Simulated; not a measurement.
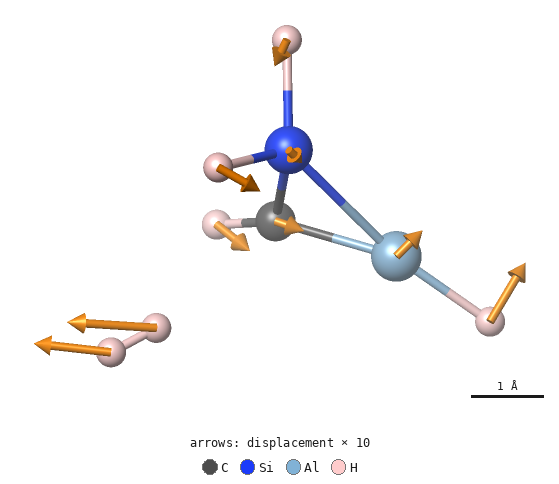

This is a relaxation of CH₆AlSi (charge −1). The starting structure is drawn; orange arrows show the displacements, magnified 10 times. The two geometries are superimposed by the best rigid fit.

The picture is a ball-and-stick view, seen at a tilt.

All numbers below come from RKS PBE0-D4/def2-TZVPD. Settings: force threshold 0.005 eV/Å; at most 200 steps.

> Describe the change and its energy.

The largest move after the best rigid fit is that of an H atom, 0.13 Å. By element the largest moves are H 0.13 Å, Al 0.05 Å, C 0.04 Å, Si 0.03 Å. Some distances before and after: C–Si 1.879 → 1.848 Å, Al–Si 2.343 → 2.314 Å, H–H 0.782 → 0.756 Å, Al–C 1.854 → 1.833 Å. After 9 geometry steps the energy has fallen by 3.73 kJ/mol. Largest force component: 0.68 eV/Å at the start, 0.0036 eV/Å at the end.

Limits of the set-up: the start holds two separate molecules, 2.6 Å apart at their closest, whose relative position is a soft coordinate.

The PBE0-D4/def2-TZVPD run behind this (9 atoms in its input) needed 37 s of wall time on 2 threads of Arm Neoverse V2. Launch command: `dft run in.yaml --threads 2 --pin off --events-out ev --progress --plain --max-ram 4352MiB`. The host was shared with other jobs. The program was a development build.
